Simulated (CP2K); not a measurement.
**GeClF (SMILES [F][Ge][Cl]) at BLYP-D3(BJ)/DZVP-MOLOPT-SR-GTH (core potential)**

What is the vertical singlet–triplet gap of GeClF at BLYP-D3(BJ)/DZVP-MOLOPT-SR-GTH (core potential)? 

Program for the calculation: CP2K 2026.2.

2 further runs of the same task are left out: 2 set aside as unsound or not needed.

## 1. The system as given

GeClF has 3 atoms, charge 0, and is taken as a singlet. SMILES: `[F][Ge][Cl]`. The coordinates come from a PBE0-D4/def2-TZVP relaxation.

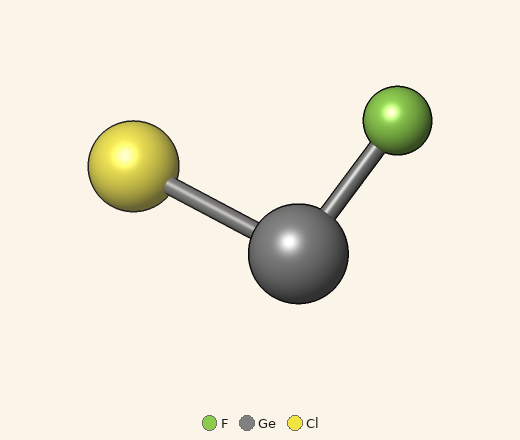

The structure, seen from a chosen angle (fluorine green, germanium grey, chlorine yellow).

## 2. The energy at BLYP-D3(BJ)/DZVP-MOLOPT-SR-GTH (core potential)

Contents of calc.inp:

```
&GLOBAL
    PROJECT calc
    RUN_TYPE ENERGY
    PRINT_LEVEL MEDIUM
&END GLOBAL
&FORCE_EVAL
    METHOD QS
    &DFT
        BASIS_SET_FILE_NAME BASIS_MOLOPT
        POTENTIAL_FILE_NAME GTH_POTENTIALS
        CHARGE 0
        MULTIPLICITY 1
        &QS
            METHOD GPW
            EPS_DEFAULT 1.0E-10
        &END QS
        &MGRID
            CUTOFF 400
            REL_CUTOFF 50
            NGRIDS 4
        &END MGRID
        &POISSON
            PERIODIC NONE
            POISSON_SOLVER MULTIPOLE
        &END POISSON
        &SCF
            SCF_GUESS ATOMIC
            EPS_SCF 1.0E-06
            MAX_SCF 50
            &OT ON
                MINIMIZER DIIS
                PRECONDITIONER FULL_ALL
            &END OT
            &OUTER_SCF
                EPS_SCF 1.0E-06
                MAX_SCF 10
            &END OUTER_SCF
        &END SCF
        &XC
            &XC_FUNCTIONAL BLYP
            &END XC_FUNCTIONAL
            &VDW_POTENTIAL
                POTENTIAL_TYPE PAIR_POTENTIAL
                &PAIR_POTENTIAL
                    TYPE DFTD3(BJ)
                    PARAMETER_FILE_NAME dftd3.dat
                    REFERENCE_FUNCTIONAL BLYP
                    R_CUTOFF 15
                &END PAIR_POTENTIAL
            &END VDW_POTENTIAL
        &END XC
        &PRINT
            &MOMENTS
                PERIODIC F
                REFERENCE COM
                MAX_MOMENT 1
            &END MOMENTS
            &MO_CUBES
                NLUMO 5
                NHOMO -1
                WRITE_CUBE F
            &END MO_CUBES
            &HIRSHFELD OFF
            &END HIRSHFELD
        &END PRINT
    &END DFT
    &SUBSYS
        &CELL
            ABC [angstrom] 8.4 9.9 7.6
            PERIODIC NONE
        &END CELL
        &COORD
            SCALED T
            F    0.52035714   0.64837374   0.54055921
            Ge   0.41640476   0.50866667   0.45944079
            Cl   0.58359524   0.35162626   0.53855921
        &END COORD
        &KIND F
            BASIS_SET DZVP-MOLOPT-SR-GTH-q7
            POTENTIAL GTH-BLYP-q7
        &END KIND
        &KIND Ge
            BASIS_SET DZVP-MOLOPT-SR-GTH-q4
            POTENTIAL GTH-BLYP-q4
        &END KIND
        &KIND Cl
            BASIS_SET DZVP-MOLOPT-SR-GTH-q7
            POTENTIAL GTH-BLYP-q7
        &END KIND
    &END SUBSYS
&END FORCE_EVAL
```

On the command line:

```
$ OMP_NUM_THREADS=1 cp2k.psmp calc.inp > calc.out
```

Output:

```text
CP2K| version string:                                       CP2K version 2026.2
[...]
 GLOBAL| Method name                                                        CP2K
[...]
 GLOBAL| Run type                                                         ENERGY
[...]
 DFT| Spin restricted Kohn-Sham (RKS) calculation                            RKS
 DFT| Multiplicity                                                             1
[...]
 DFT| Charge                                                                   0
[...]
 FUNCTIONAL| BECKE88:
 FUNCTIONAL| LYP:
[...]
 QS| Method:                                                                 GPW
[...]
 QS| Density cutoff [a.u.]:                                                200.0
[...]
 QS| Relative density cutoff [a.u.]:                                        25.0
[...]
                             - Atoms:                                          3
[...]
                             - Spherical basis functions:                     39
[...]
 Number of electrons:                                                         18
[...]
     1 OT DIIS     0.15E+00    0.4     0.20722069       -42.2678831963 -4.23E+01
[...]
    25 OT DIIS     0.15E+00    0.4     0.00000055       -43.1407577341 -1.82E-11
  *** SCF run converged in    25 steps ***
[...]
  Overlap energy of the core charge distribution:               0.00000011774764
  Self energy of the core charge distribution:               -106.71221686202847
  Core Hamiltonian energy:                                     27.86442275467563
  Hartree energy:                                              44.35757608367120
  Exchange-correlation energy:                                 -8.64577980475922
  Dispersion energy:                                           -0.00476002344106
  Total energy:                                               -43.14075773413428
[...]
                     Mulliken Population Analysis
 #  Atom  Element  Kind  Atomic population                           Net charge
       1     F        1          7.424071                             -0.424071
       2     Ge       2          3.288904                              0.711096
       3     Cl       3          7.287025                             -0.287025
 # Total charge                             18.000000                  0.000000
[...]
  Dipole moment [Debye]
    X= -0.2141504E+01 Y= -0.3244861E+00 Z= -0.1204507E+01  Total=      2.4783397
[...]
 HOMO - LUMO gap [eV] :    3.805438
 ENERGY| Total FORCE_EVAL ( QS ) energy [hartree]            -43.140757734134283
[...]
```

Run time: 12 s. Hardware: 1 thread of Arm Neoverse V2, shared host; peak memory 0.58 GiB.

## 3. The triplet

Contents of qs.inp:

```
&global
  project qs
  run_type ENERGY
  print_level MEDIUM
&end
&force_eval
  method QUICKSTEP
  &dft
    basis_set_file_name BASIS_MOLOPT
    potential_file_name GTH_POTENTIALS
    multiplicity 3
    spin_polarized T
    # Quickstep
    &qs
      method GPW
      eps_default 1.0E-10
    &end
    # plane-wave cutoff in Ry
    &mgrid
      cutoff 400
      rel_cutoff 50
      ngrids 4
    &end
    # isolated system
    &poisson
      periodic NONE
      poisson_solver MULTIPOLE
    &end
    &scf
      scf_guess ATOMIC
      eps_scf 1.0E-06
      max_scf 50
      &ot
        minimizer DIIS
        preconditioner FULL_ALL
      &end
      &outer_scf
        eps_scf 1.0E-06
        max_scf 10
      &end
    &end
    &xc
      &xc_functional BLYP
      &end
      &vdw_potential
        potential_type PAIR_POTENTIAL
        &pair_potential
          type DFTD3(BJ)
          parameter_file_name dftd3.dat
          reference_functional BLYP
          r_cutoff 15
        &end
      &end
    &end
    # extra output
    &print
      &moments
        periodic F
        reference COM
        max_moment 1
      &end
      &mo_cubes
        nlumo 5
        nhomo -1
        write_cube F
      &end
      &hirshfeld OFF
      &end
    &end
  &end
  &subsys
    # box in angstrom
    &cell
      abc 8.4 9.9 7.6
      periodic NONE
    &end
    &coord
      F      0.110400     1.418700     0.206200
      Ge    -0.762800     0.035600    -0.410300
      Cl     0.641600    -1.519100     0.191000
    &end
    &topology
      &center_coordinates
      &end
    &end
    &kind F
      basis_set DZVP-MOLOPT-SR-GTH-q7
      potential GTH-BLYP-q7
    &end
    &kind Ge
      basis_set DZVP-MOLOPT-SR-GTH-q4
      potential GTH-BLYP-q4
    &end
    &kind Cl
      basis_set DZVP-MOLOPT-SR-GTH-q7
      potential GTH-BLYP-q7
    &end
  &end
&end
```

On the command line:

```
$ OMP_NUM_THREADS=1 cp2k.psmp -i qs.inp > qs.out 2>&1
```

Output:

```text
CP2K| version string:                                       CP2K version 2026.2
[...]
 GLOBAL| Method name                                                        CP2K
[...]
 GLOBAL| Run type                                                         ENERGY
[...]
 DFT| Spin unrestricted (spin-polarized) Kohn-Sham calculation               UKS
 DFT| Multiplicity                                                             3
[...]
 DFT| Charge                                                                   0
[...]
 FUNCTIONAL| BECKE88:
 FUNCTIONAL| LYP:
[...]
 QS| Method:                                                                 GPW
[...]
 QS| Density cutoff [a.u.]:                                                200.0
[...]
 QS| Relative density cutoff [a.u.]:                                        25.0
[...]
                             - Atoms:                                          3
[...]
                             - Spherical basis functions:                     39
[...]
 Number of electrons:                                                         10
[...]
     1 OT DIIS     0.15E+00    0.9     0.09673271       -42.3328912213 -4.23E+01
[...]
    31 OT DIIS     0.15E+00    0.9     0.00000080       -43.0194930091 -2.77E-10
  *** SCF run converged in    31 steps ***
[...]
  Overlap energy of the core charge distribution:               0.00000011774762
  Self energy of the core charge distribution:               -106.71221686202847
  Core Hamiltonian energy:                                     27.86222184923976
  Hartree energy:                                              44.47254285124832
  Exchange-correlation energy:                                 -8.63728094188322
  Dispersion energy:                                           -0.00476002347175
  Total energy:                                               -43.01949300914774
[...]
                     Mulliken Population Analysis
 #  Atom  Element  Kind  Atomic population (alpha,beta) Net charge  Spin moment
       1     F        1         3.771512     3.614221    -0.385733     0.157290
       2     Ge       2         2.467640     0.964839     0.567521     1.502801
       3     Cl       3         3.760849     3.420940    -0.181789     0.339909
 # Total charge and spin       10.000000     8.000000     0.000000     2.000000
[...]
  Dipole moment [Debye]
    X= -0.1812124E+01 Y= -0.6933894E+00 Z= -0.1059677E+01  Total=      2.2107685
[...]
 HOMO - LUMO gap [eV] :    1.283642
 ENERGY| Total FORCE_EVAL ( QS ) energy [hartree]            -43.019493009147737
[...]
```

It took 29 s on 1 thread of Arm Neoverse V2, shared host; peak memory 0.73 GiB.

## 4. What came out

At BLYP-D3(BJ)/DZVP-MOLOPT-SR-GTH (core potential):

| quantity | value |
| --- | --- |
| singlet: total energy | -43.14076 Eh |
| singlet: dipole moment | 2.48 D |
| singlet: HOMO energy | -6.99 eV |
| singlet: LUMO energy | -3.19 eV |
| singlet: HOMO–LUMO gap | 3.81 eV |
| singlet: dispersion energy | -12.50 kJ/mol |
| triplet: total energy | -43.01949 Eh |
| triplet: dipole moment | 2.21 D |
| triplet: HOMO energy (highest over α and β) | -3.78 eV |
| triplet: dispersion energy | -12.50 kJ/mol |
| triplet: ⟨S²⟩ | 2.003 |
| vertical energy of the triplet above the singlet | 3.300 eV |

What this shows: At this shape the triplet lies 3.30 eV (76 kcal/mol) above the singlet.
